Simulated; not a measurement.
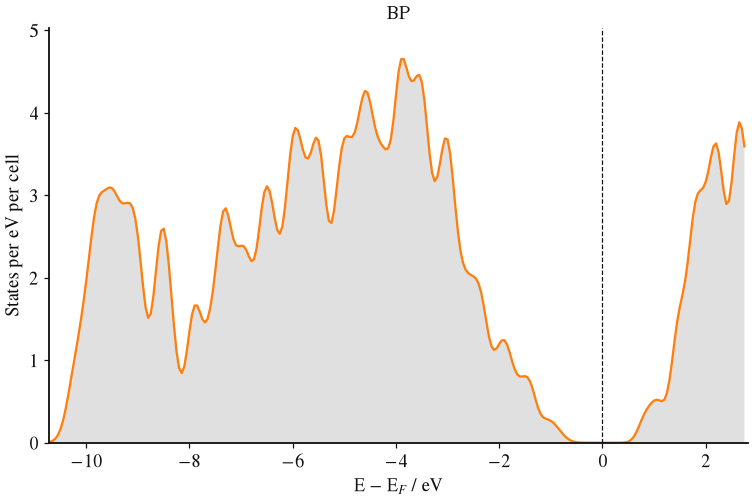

Density of states. Energies are counted from the Fermi level. The curve is built from the levels of the k mesh with Gaussians 0.3 eV wide, which also blur the band edges.

The material is BP, space group P6_3mc (No. 186), 8 atoms in the cell, 4H polytype type.

Level of theory: DFT, r2SCAN+rVV10, plane waves, PAW, no spin polarisation, 12×12×4 k mesh, Fermi-Dirac smearing of 0.03 eV.

Metal or insulator, going by the density of states?

There is a gap; over the k points computed it is 1.48 eV (indirect; the smallest direct gap is 3.28 eV).

Timing: the r2SCAN+rVV10 single point behind this (8 atoms in its input) took 12 s (wall time) on 4 threads of Arm Neoverse V1, with a peak memory of 0.63 GiB. The host was shared with other jobs. The program was a development build.
